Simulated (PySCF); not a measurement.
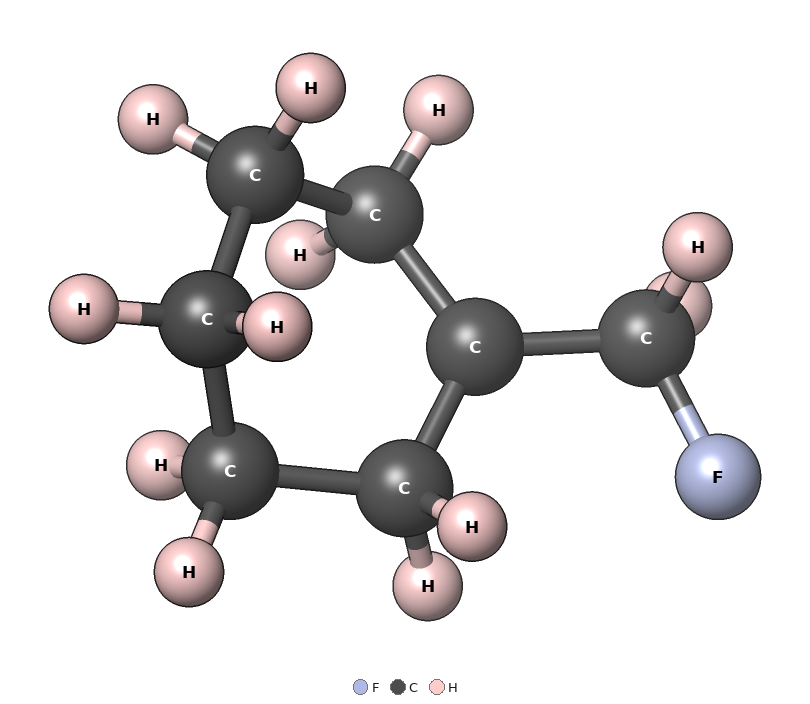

State: charge +1, singlet. The geometry was computed by an optimisation with GFN2-xTB. No frequency run is at hand to confirm it as a minimum. Level of theory: PBE0/def2-SVPD, gas phase (PySCF 2.14.0). Excitations: vertical, linear response.

> Give the HOMO–LUMO gap at this level.

5.21 eV.

> Give the mean static polarisability at this level.

77.2 bohr³.

> What is the brightest of the 6 lowest singlets?

5.70 eV.

> Give the lowest vertical singlet excitation at this level.

3.93 eV.

Run time: the TDDFT PBE0/def2-SVPD run behind this (20 atoms in its input) took 46 s of wall time on one thread of Arm Neoverse V2, with a peak memory of 1.1 GiB. The host was shared with other jobs.
